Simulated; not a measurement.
## Run report: ZrH5ClO3, molecular dynamics (part 1 of 3)

- system: ZrH5ClO3
- method: RKS PBE-D4/def2-SVP

It belongs to a series of runs on one base structure; here: dynamics from the highest image of the converged band. Figures and captions count atoms from 1; the log counts them from 0 in places.

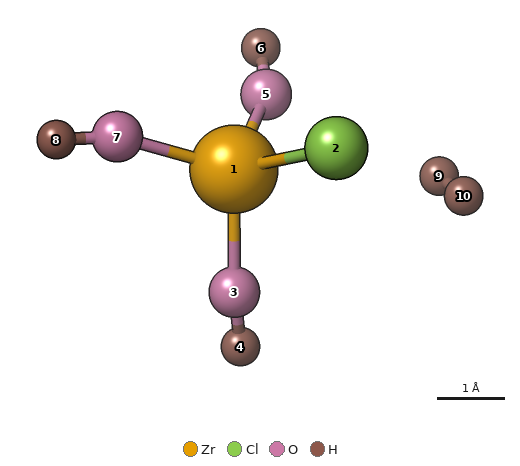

*The structure as given in the input (ball-and-stick view, seen at a tilt; atoms are numbered from 1 in the order of the input). Sticks mark near contacts.*

Input file
```yaml
crystal:
  periodic: [false, false, false]
  atoms:
    - { symbol: Zr, position_ang: [-0.144967, -0.446283, 0.220599] }
    - { symbol: Cl, position_ang: [-0.038032, -0.380968, 2.614243] }
    - { symbol: O, position_ang: [1.636715, -0.601889, -0.493481] }
    - { symbol: H, position_ang: [2.465486, -0.437018, -0.962407] }
    - { symbol: O, position_ang: [-0.999698, 1.151531, -0.446276] }
    - { symbol: H, position_ang: [-1.665191, 1.696899, -0.88776] }
    - { symbol: O, position_ang: [-1.184302, -1.982407, -0.293635] }
    - { symbol: H, position_ang: [-1.441881, -2.84946, -0.634576] }
    - { symbol: H, position_ang: [0.985001, 2.753405, 0.89822] }
    - { symbol: H, position_ang: [1.358369, 2.559591, 1.540873] }
basis:
  gaussian: { orbitals: def2-SVP }
hamiltonian:
  xc: pbe
  dispersion: d4
md:
  timestep: 0.5
  n_steps: 200
  ensemble: nve
  temperature: 100.0
  initial_velocities: maxwell_boltzmann
  seed: 9691
```

Launched with:
```bash
dft run input.yaml --threads 4 --pin off --max-ram 5120MiB --backend cpu --events-out ev --progress --plain --runs-dir out
```

The program's output
```
Engine: dft, aarch64-unknown-linux-gnu
Functional definition: PBE
  parameter kappa = 0.804
  parameter beta = 0.06672455060314922
  exchange = pbe_x(kappa = kappa, mu = beta*pi^2/3)
  correlation = pbe_c(beta = beta)
1192 factors; their error is unknown
mean field evaluation 1: about -19994.5573 eV, gradient 1.0e2 eV
mean field evaluation 2: about -19748.2748 eV, gradient 3.2e2 eV
mean field evaluation 4: about -20011.5860 eV, gradient 1.8e1 eV
mean field evaluation 8: about -20012.4942 eV, gradient 2.4e-1 eV
mean field evaluation 16: about -20012.4608 eV, gradient 3.4e-4 eV
mean field -20012.46083617 eV, -735.4443707959 hartree, gradient 5.1e-5 eV, S^2 0.000000; 0 other end points of the search recorded, 0 dependent functions left out
the calculation of the forces begins
reference -20012.46092614 eV, -735.4443741023 hartree; 29, 29 occupied and 87, 87 virtual orbitals, 1192 factors
md step     0: t =     0.00 fs  T =   100.0 K  F+E_penalty+E_count = -20012.66941572 eV  E_kin = 0.103408 eV  conserved = -20012.56600772 eV  (28 SCF iters)
these checks for a lower state are left out or cut short: starts, cluster_reference, orbital_swaps, neighbouring_geometries, increment
1192 factors; their error is unknown
mean field -20012.45851836 eV, -735.4442856181 hartree, gradient 1.2e-5 eV, S^2 0.000000; 0 other end points of the search recorded, 0 dependent functions left out
the calculation of the forces begins
reference -20012.45860828 eV, -735.4442889226 hartree; 29, 29 occupied and 87, 87 virtual orbitals, 1192 factors
md step     1: t =     0.50 fs  T =    98.0 K  F+E_penalty+E_count = -20012.66729696 eV  E_kin = 0.101373 eV  conserved = -20012.56592444 eV  (29 SCF iters, 3 dispersion substeps)
[... from here on the SCF iterations and repeated set-up lines of each step are left out, up to the last step ...]
md step     2: t =     1.00 fs  T =    92.9 K  F+E_penalty+E_count = -20012.66181768 eV  E_kin = 0.096094 eV  conserved = -20012.56572329 eV  (29 SCF iters, 3 dispersion substeps)
md step     3: t =     1.50 fs  T =    87.5 K  F+E_penalty+E_count = -20012.65603943 eV  E_kin = 0.090522 eV  conserved = -20012.56551737 eV  (29 SCF iters, 3 dispersion substeps)
md step     4: t =     2.00 fs  T =    84.8 K  F+E_penalty+E_count = -20012.65309615 eV  E_kin = 0.087673 eV  conserved = -20012.56542275 eV  (29 SCF iters, 3 dispersion substeps)
md step     5: t =     2.50 fs  T =    86.0 K  F+E_penalty+E_count = -20012.65443056 eV  E_kin = 0.088939 eV  conserved = -20012.56549134 eV  (28 SCF iters, 3 dispersion substeps)
md step     6: t =     3.00 fs  T =    90.2 K  F+E_penalty+E_count = -20012.65900625 eV  E_kin = 0.093324 eV  conserved = -20012.56568221 eV  (29 SCF iters, 3 dispersion substeps)
md step     7: t =     3.50 fs  T =    94.8 K  F+E_penalty+E_count = -20012.66392093 eV  E_kin = 0.098033 eV  conserved = -20012.56588834 eV  (29 SCF iters, 3 dispersion substeps)
md step     8: t =     4.00 fs  T =    96.7 K  F+E_penalty+E_count = -20012.66603116 eV  E_kin = 0.100034 eV  conserved = -20012.56599765 eV  (29 SCF iters, 3 dispersion substeps)
md step     9: t =     4.50 fs  T =    94.5 K  F+E_penalty+E_count = -20012.66367509 eV  E_kin = 0.097724 eV  conserved = -20012.56595097 eV  (29 SCF iters, 3 dispersion substeps)
md step    10: t =     5.00 fs  T =    88.8 K  F+E_penalty+E_count = -20012.65758888 eV  E_kin = 0.091816 eV  conserved = -20012.56577270 eV  (29 SCF iters, 3 dispersion substeps)
md step    11: t =     5.50 fs  T =    82.2 K  F+E_penalty+E_count = -20012.65052872 eV  E_kin = 0.084968 eV  conserved = -20012.56556098 eV  (29 SCF iters, 3 dispersion substeps)
md step    12: t =     6.00 fs  T =    77.7 K  F+E_penalty+E_count = -20012.64575546 eV  E_kin = 0.080319 eV  conserved = -20012.56543609 eV  (29 SCF iters, 3 dispersion substeps)
md step    13: t =     6.50 fs  T =    77.1 K  F+E_penalty+E_count = -20012.64520387 eV  E_kin = 0.079739 eV  conserved = -20012.56546492 eV  (29 SCF iters, 3 dispersion substeps)
md step    14: t =     7.00 fs  T =    80.1 K  F+E_penalty+E_count = -20012.64845320 eV  E_kin = 0.082831 eV  conserved = -20012.56562227 eV  (29 SCF iters, 3 dispersion substeps)
md step    15: t =     7.50 fs  T =    84.4 K  F+E_penalty+E_count = -20012.65309828 eV  E_kin = 0.087284 eV  conserved = -20012.56581391 eV  (29 SCF iters, 3 dispersion substeps)
md step    16: t =     8.00 fs  T =    87.3 K  F+E_penalty+E_count = -20012.65617276 eV  E_kin = 0.090232 eV  conserved = -20012.56594096 eV  (29 SCF iters, 3 dispersion substeps)
md step    17: t =     8.50 fs  T =    86.8 K  F+E_penalty+E_count = -20012.65568883 eV  E_kin = 0.089742 eV  conserved = -20012.56594647 eV  (29 SCF iters, 3 dispersion substeps)
md step    18: t =     9.00 fs  T =    82.9 K  F+E_penalty+E_count = -20012.65153984 eV  E_kin = 0.085708 eV  conserved = -20012.56583179 eV  (29 SCF iters, 3 dispersion substeps)
md step    19: t =     9.50 fs  T =    77.2 K  F+E_penalty+E_count = -20012.64548108 eV  E_kin = 0.079829 eV  conserved = -20012.56565196 eV  (29 SCF iters, 3 dispersion substeps)
md step    20: t =    10.00 fs  T =    72.3 K  F+E_penalty+E_count = -20012.64026197 eV  E_kin = 0.074765 eV  conserved = -20012.56549732 eV  (29 SCF iters, 3 dispersion substeps)
md step    21: t =    10.50 fs  T =    70.4 K  F+E_penalty+E_count = -20012.63823018 eV  E_kin = 0.072776 eV  conserved = -20012.56545443 eV  (29 SCF iters, 3 dispersion substeps)
md step    22: t =    11.00 fs  T =    72.0 K  F+E_penalty+E_count = -20012.64001998 eV  E_kin = 0.074466 eV  conserved = -20012.56555431 eV  (29 SCF iters, 3 dispersion substeps)
md step    23: t =    11.50 fs  T =    75.8 K  F+E_penalty+E_count = -20012.64409628 eV  E_kin = 0.078353 eV  conserved = -20012.56574287 eV  (29 SCF iters, 3 dispersion substeps)
md step    24: t =    12.00 fs  T =    79.0 K  F+E_penalty+E_count = -20012.64758351 eV  E_kin = 0.081676 eV  conserved = -20012.56590707 eV  (29 SCF iters, 3 dispersion substeps)
md step    25: t =    12.50 fs  T =    79.3 K  F+E_penalty+E_count = -20012.64797970 eV  E_kin = 0.082032 eV  conserved = -20012.56594734 eV  (29 SCF iters, 3 dispersion substeps)
md step    26: t =    13.00 fs  T =    76.2 K  F+E_penalty+E_count = -20012.64466470 eV  E_kin = 0.078820 eV  conserved = -20012.56584512 eV  (29 SCF iters, 3 dispersion substeps)
md step    27: t =    13.50 fs  T =    71.1 K  F+E_penalty+E_count = -20012.63918600 eV  E_kin = 0.073513 eV  conserved = -20012.56567339 eV  (29 SCF iters, 3 dispersion substeps)
md step    28: t =    14.00 fs  T =    66.4 K  F+E_penalty+E_count = -20012.63416318 eV  E_kin = 0.068621 eV  conserved = -20012.56554182 eV  (29 SCF iters, 3 dispersion substeps)
md step    29: t =    14.50 fs  T =    63.9 K  F+E_penalty+E_count = -20012.63164507 eV  E_kin = 0.066129 eV  conserved = -20012.56551609 eV  (29 SCF iters, 3 dispersion substeps)
md step    30: t =    15.00 fs  T =    64.3 K  F+E_penalty+E_count = -20012.63208729 eV  E_kin = 0.066501 eV  conserved = -20012.56558623 eV  (29 SCF iters, 3 dispersion substeps)
md step    31: t =    15.50 fs  T =    66.5 K  F+E_penalty+E_count = -20012.63446208 eV  E_kin = 0.068767 eV  conserved = -20012.56569473 eV  (29 SCF iters, 3 dispersion substeps)
md step    32: t =    16.00 fs  T =    69.0 K  F+E_penalty+E_count = -20012.63710263 eV  E_kin = 0.071316 eV  conserved = -20012.56578695 eV  (29 SCF iters, 3 dispersion substeps)
md step    33: t =    16.50 fs  T =    70.3 K  F+E_penalty+E_count = -20012.63855540 eV  E_kin = 0.072722 eV  conserved = -20012.56583389 eV  (29 SCF iters, 3 dispersion substeps)
md step    34: t =    17.00 fs  T =    69.9 K  F+E_penalty+E_count = -20012.63806714 eV  E_kin = 0.072241 eV  conserved = -20012.56582645 eV  (30 SCF iters, 3 dispersion substeps)
md step    35: t =    17.50 fs  T =    67.7 K  F+E_penalty+E_count = -20012.63574629 eV  E_kin = 0.069978 eV  conserved = -20012.56576806 eV  (30 SCF iters, 3 dispersion substeps)
md step    36: t =    18.00 fs  T =    64.6 K  F+E_penalty+E_count = -20012.63250177 eV  E_kin = 0.066823 eV  conserved = -20012.56567887 eV  (29 SCF iters, 3 dispersion substeps)
md step    37: t =    18.50 fs  T =    62.0 K  F+E_penalty+E_count = -20012.62971031 eV  E_kin = 0.064110 eV  conserved = -20012.56560063 eV  (29 SCF iters, 3 dispersion substeps)
md step    38: t =    19.00 fs  T =    60.9 K  F+E_penalty+E_count = -20012.62856169 eV  E_kin = 0.062980 eV  conserved = -20012.56558119 eV  (29 SCF iters, 3 dispersion substeps)
md step    39: t =    19.50 fs  T =    61.6 K  F+E_penalty+E_count = -20012.62933590 eV  E_kin = 0.063698 eV  conserved = -20012.56563838 eV  (29 SCF iters, 3 dispersion substeps)
md step    40: t =    20.00 fs  T =    63.3 K  F+E_penalty+E_count = -20012.63115445 eV  E_kin = 0.065419 eV  conserved = -20012.56573586 eV  (31 SCF iters, 3 dispersion substeps)
md step    41: t =    20.50 fs  T =    64.5 K  F+E_penalty+E_count = -20012.63253734 eV  E_kin = 0.066731 eV  conserved = -20012.56580591 eV  (31 SCF iters, 3 dispersion substeps)
md step    42: t =    21.00 fs  T =    64.4 K  F+E_penalty+E_count = -20012.63240819 eV  E_kin = 0.066602 eV  conserved = -20012.56580631 eV  (31 SCF iters, 3 dispersion substeps)
md step    43: t =    21.50 fs  T =    62.8 K  F+E_penalty+E_count = -20012.63071670 eV  E_kin = 0.064961 eV  conserved = -20012.56575575 eV  (31 SCF iters, 3 dispersion substeps)
md step    44: t =    22.00 fs  T =    60.4 K  F+E_penalty+E_count = -20012.62819104 eV  E_kin = 0.062487 eV  conserved = -20012.56570443 eV  (31 SCF iters, 3 dispersion substeps)
md step    45: t =    22.50 fs  T =    58.0 K  F+E_penalty+E_count = -20012.62561130 eV  E_kin = 0.059930 eV  conserved = -20012.56568166 eV  (31 SCF iters, 3 dispersion substeps)
md step    46: t =    23.00 fs  T =    55.8 K  F+E_penalty+E_count = -20012.62336599 eV  E_kin = 0.057689 eV  conserved = -20012.56567747 eV  (31 SCF iters, 3 dispersion substeps)
md step    47: t =    23.50 fs  T =    54.1 K  F+E_penalty+E_count = -20012.62156928 eV  E_kin = 0.055900 eV  conserved = -20012.56566965 eV  (30 SCF iters, 3 dispersion substeps)
md step    48: t =    24.00 fs  T =    52.9 K  F+E_penalty+E_count = -20012.62035780 eV  E_kin = 0.054701 eV  conserved = -20012.56565677 eV  (30 SCF iters, 3 dispersion substeps)
md step    49: t =    24.50 fs  T =    52.5 K  F+E_penalty+E_count = -20012.61991449 eV  E_kin = 0.054258 eV  conserved = -20012.56565679 eV  (30 SCF iters, 3 dispersion substeps)
md step    50: t =    25.00 fs  T =    52.7 K  F+E_penalty+E_count = -20012.62021219 eV  E_kin = 0.054527 eV  conserved = -20012.56568488 eV  (32 SCF iters, 3 dispersion substeps)
md step    51: t =    25.50 fs  T =    53.3 K  F+E_penalty+E_count = -20012.62080023 eV  E_kin = 0.055065 eV  conserved = -20012.56573498 eV  (31 SCF iters, 3 dispersion substeps)
md step    52: t =    26.00 fs  T =    53.3 K  F+E_penalty+E_count = -20012.62091117 eV  E_kin = 0.055130 eV  conserved = -20012.56578099 eV  (31 SCF iters, 3 dispersion substeps)
md step    53: t =    26.50 fs  T =    52.3 K  F+E_penalty+E_count = -20012.61986628 eV  E_kin = 0.054073 eV  conserved = -20012.56579332 eV  (31 SCF iters, 3 dispersion substeps)
md step    54: t =    27.00 fs  T =    50.0 K  F+E_penalty+E_count = -20012.61750939 eV  E_kin = 0.051749 eV  conserved = -20012.56576077 eV  (31 SCF iters, 3 dispersion substeps)
md step    55: t =    27.50 fs  T =    47.1 K  F+E_penalty+E_count = -20012.61436572 eV  E_kin = 0.048668 eV  conserved = -20012.56569761 eV  (32 SCF iters, 3 dispersion substeps)
md step    56: t =    28.00 fs  T =    44.3 K  F+E_penalty+E_count = -20012.61142133 eV  E_kin = 0.045787 eV  conserved = -20012.56563449 eV  (30 SCF iters, 3 dispersion substeps)
md step    57: t =    28.50 fs  T =    42.6 K  F+E_penalty+E_count = -20012.60965794 eV  E_kin = 0.044057 eV  conserved = -20012.56560133 eV  (31 SCF iters, 3 dispersion substeps)
md step    58: t =    29.00 fs  T =    42.5 K  F+E_penalty+E_count = -20012.60958496 eV  E_kin = 0.043969 eV  conserved = -20012.56561645 eV  (30 SCF iters, 3 dispersion substeps)
md step    59: t =    29.50 fs  T =    43.8 K  F+E_penalty+E_count = -20012.61094157 eV  E_kin = 0.045259 eV  conserved = -20012.56568242 eV  (31 SCF iters, 3 dispersion substeps)
md step    60: t =    30.00 fs  T =    45.4 K  F+E_penalty+E_count = -20012.61267619 eV  E_kin = 0.046901 eV  conserved = -20012.56577474 eV  (32 SCF iters, 3 dispersion substeps)
md step    61: t =    30.50 fs  T =    45.9 K  F+E_penalty+E_count = -20012.61334140 eV  E_kin = 0.047497 eV  conserved = -20012.56584436 eV  (31 SCF iters, 3 dispersion substeps)
md step    62: t =    31.00 fs  T =    44.5 K  F+E_penalty+E_count = -20012.61185967 eV  E_kin = 0.046017 eV  conserved = -20012.56584247 eV  (32 SCF iters, 3 dispersion substeps)
md step    63: t =    31.50 fs  T =    41.1 K  F+E_penalty+E_count = -20012.60825403 eV  E_kin = 0.042494 eV  conserved = -20012.56575969 eV  (31 SCF iters, 3 dispersion substeps)
md step    64: t =    32.00 fs  T =    36.9 K  F+E_penalty+E_count = -20012.60379204 eV  E_kin = 0.038157 eV  conserved = -20012.56563546 eV  (32 SCF iters, 3 dispersion substeps)
md step    65: t =    32.50 fs  T =    33.7 K  F+E_penalty+E_count = -20012.60038118 eV  E_kin = 0.034846 eV  conserved = -20012.56553469 eV  (24 SCF iters, 3 dispersion substeps)
md step    66: t =    33.00 fs  T =    32.9 K  F+E_penalty+E_count = -20012.59956593 eV  E_kin = 0.034055 eV  conserved = -20012.56551097 eV  (24 SCF iters, 3 dispersion substeps)
md step    67: t =    33.50 fs  T =    34.9 K  F+E_penalty+E_count = -20012.60169681 eV  E_kin = 0.036116 eV  conserved = -20012.56558057 eV  (32 SCF iters, 3 dispersion substeps)
md step    68: t =    34.00 fs  T =    38.7 K  F+E_penalty+E_count = -20012.60568697 eV  E_kin = 0.039971 eV  conserved = -20012.56571553 eV  (32 SCF iters, 3 dispersion substeps)
md step    69: t =    34.50 fs  T =    42.2 K  F+E_penalty+E_count = -20012.60945996 eV  E_kin = 0.043606 eV  conserved = -20012.56585378 eV  (32 SCF iters, 3 dispersion substeps)
md step    70: t =    35.00 fs  T =    43.5 K  F+E_penalty+E_count = -20012.61091830 eV  E_kin = 0.044996 eV  conserved = -20012.56592271 eV  (31 SCF iters, 3 dispersion substeps)
md step    71: t =    35.50 fs  T =    41.8 K  F+E_penalty+E_count = -20012.60905766 eV  E_kin = 0.043184 eV  conserved = -20012.56587402 eV  (31 SCF iters, 3 dispersion substeps)
md step    72: t =    36.00 fs  T =    37.7 K  F+E_penalty+E_count = -20012.60468696 eV  E_kin = 0.038968 eV  conserved = -20012.56571889 eV  (30 SCF iters, 3 dispersion substeps)
md step    73: t =    36.50 fs  T =    33.5 K  F+E_penalty+E_count = -20012.60022578 eV  E_kin = 0.034688 eV  conserved = -20012.56553811 eV  (31 SCF iters, 3 dispersion substeps)
md step    74: t =    37.00 fs  T =    31.9 K  F+E_penalty+E_count = -20012.59844913 eV  E_kin = 0.033006 eV  conserved = -20012.56544362 eV  (24 SCF iters, 3 dispersion substeps)
md step    75: t =    37.50 fs  T =    34.1 K  F+E_penalty+E_count = -20012.60078350 eV  E_kin = 0.035279 eV  conserved = -20012.56550478 eV  (25 SCF iters, 3 dispersion substeps)
md step    76: t =    38.00 fs  T =    39.3 K  F+E_penalty+E_count = -20012.60628139 eV  E_kin = 0.040592 eV  conserved = -20012.56568936 eV  (31 SCF iters, 3 dispersion substeps)
md step    77: t =    38.50 fs  T =    44.7 K  F+E_penalty+E_count = -20012.61210917 eV  E_kin = 0.046226 eV  conserved = -20012.56588350 eV  (31 SCF iters, 3 dispersion substeps)
md step    78: t =    39.00 fs  T =    47.7 K  F+E_penalty+E_count = -20012.61527035 eV  E_kin = 0.049299 eV  conserved = -20012.56597121 eV  (31 SCF iters, 3 dispersion substeps)
md step    79: t =    39.50 fs  T =    46.9 K  F+E_penalty+E_count = -20012.61436983 eV  E_kin = 0.048460 eV  conserved = -20012.56591031 eV  (29 SCF iters, 3 dispersion substeps)
md step    80: t =    40.00 fs  T =    43.1 K  F+E_penalty+E_count = -20012.61029475 eV  E_kin = 0.044551 eV  conserved = -20012.56574413 eV  (32 SCF iters, 3 dispersion substeps)
md step    81: t =    40.50 fs  T =    38.7 K  F+E_penalty+E_count = -20012.60557928 eV  E_kin = 0.040016 eV  conserved = -20012.56556297 eV  (32 SCF iters, 3 dispersion substeps)
md step    82: t =    41.00 fs  T =    36.3 K  F+E_penalty+E_count = -20012.60301469 eV  E_kin = 0.037561 eV  conserved = -20012.56545337 eV  (25 SCF iters, 3 dispersion substeps)
md step    83: t =    41.50 fs  T =    37.6 K  F+E_penalty+E_count = -20012.60429512 eV  E_kin = 0.038832 eV  conserved = -20012.56546346 eV  (25 SCF iters, 3 dispersion substeps)
md step    84: t =    42.00 fs  T =    42.2 K  F+E_penalty+E_count = -20012.60925974 eV  E_kin = 0.043670 eV  conserved = -20012.56558945 eV  (32 SCF iters, 3 dispersion substeps)
md step    85: t =    42.50 fs  T =    48.5 K  F+E_penalty+E_count = -20012.61595463 eV  E_kin = 0.050177 eV  conserved = -20012.56577744 eV  (31 SCF iters, 3 dispersion substeps)
md step    86: t =    43.00 fs  T =    53.7 K  F+E_penalty+E_count = -20012.62148256 eV  E_kin = 0.055544 eV  conserved = -20012.56593904 eV  (32 SCF iters, 3 dispersion substeps)
```

Run time: the PBE-D4/def2-SVP dynamics run behind this (10 atoms in its input) took 5 min of wall time on 4 threads of Arm Neoverse V1, with a peak memory of 0.17 GiB. The host was shared, and the program was a development build.
